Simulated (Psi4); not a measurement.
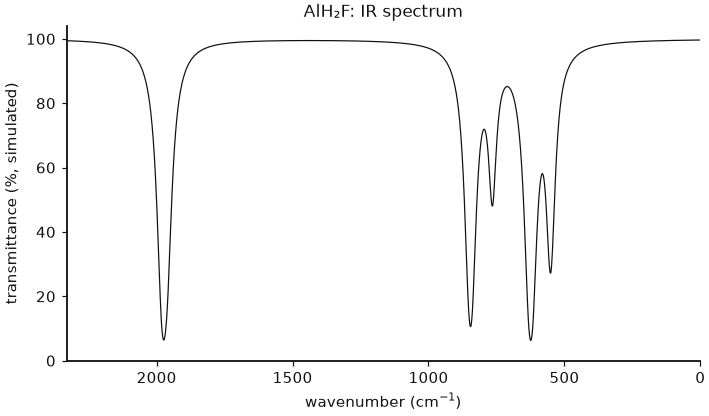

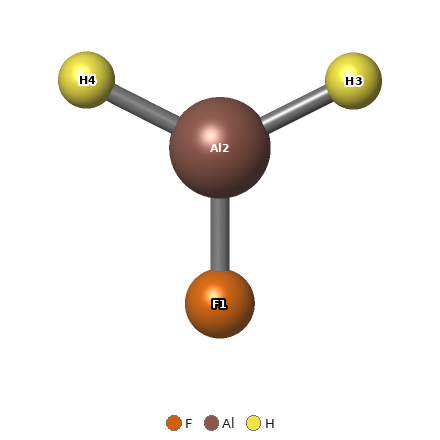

Infrared spectrum of AlH₂F, SMILES [F][AlH2], singlet. Unscaled harmonic wavenumbers and double-harmonic intensities, PBE0/def2-TZVP (dispersion D4) with Psi4, at a geometry relaxed at this level, isolated molecule. Lorentzian lines of 30 cm⁻¹ full width. Close modes add up in the curve.

**Which lines are the most intense?**

623.9 cm⁻¹ (268.0 km/mol), 1974.8 cm⁻¹ (244.6 km/mol) and 845.4 cm⁻¹ (219.4 km/mol).

**List the modes.**

```
  cm⁻¹  km/mol
 551.0   117.5
 623.9   268.0
 765.0    61.8
 845.4   219.4
1961.7    48.2
1974.8   244.6
```

Timing: the Psi4 run behind this (4 atoms in its input) needed 53 s on 2 threads of Intel Xeon Platinum 8259CL (Skylake/Cascade Lake). Launch command: `psi4 -n 2 input.in input.out`. The host was shared with other jobs.
